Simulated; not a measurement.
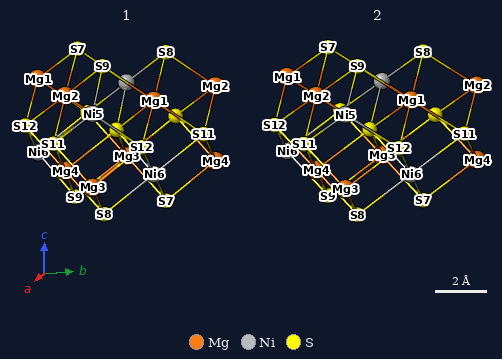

Two geometries of crystalline Mg2NiS3 (a generated structure, set up in R-3c) (coarse preliminary run), drawn at one scale. One is the start of a relaxation, the other its converged end. Style: ball-and-stick. Shown: the atoms within 5.0 Å of the atom that moves most (axes of the conventional cell (3 times the calculation's cell)), slightly off an axis. Lengths and directions refer to the drawn axes.

Theory: DFT PBE, scalar-relativistic, plane waves, PAW. Set-up: plane-wave cutoff 420 eV; k-point mesh 3 × 3 × 3; occupations gaussian; smearing width 0.1 eV; collinear spin; cell and atoms relaxed; force threshold 0.04 eV/Å; at most 70 steps.

Which one is relaxed?

Answer. Structure 1 is the relaxed one. The energy falls by 88.8 meV per atom in 3 accepted moves (4 points after the start). The largest force component goes from 0.4 to 0.011 eV/Å. The pressure goes from −7.95 to −0.08 GPa. The SCF was repeated once at an unchanged geometry on a basis and grid sized afresh for the cell, which shifted the energy by 0.3 meV per atom at most. The largest moves relative to the cell, 0.055 Å, are those of S atoms. By element the largest moves are S 0.055 Å, Mg 0.016 Å. Ni stays in place. Cell: a = b 6.655 → 6.226 Å (−6.4 %), c 17.971 → 17.931 Å (−0.2 %). Volume −12.7 %. Some distances before and after: Mg–S 2.676 → 2.526 Å, Ni–S 2.676 → 2.535 Å, Mg–S 2.676 → 2.612 Å. Among the angles between lasting bonds that change: Mg–S–Ni 68.0° → 71.9°, Ni–S–Ni 131.0° → 134.4°, Mg–S–Mg 131.0° → 134.2°. The space group stays R-3c (No. 167). Cost: 39 s on 1 thread of Intel(R) Xeon(R) 6975P-C (Granite Rapids), with other jobs on the host, peak memory 0.68 GiB.
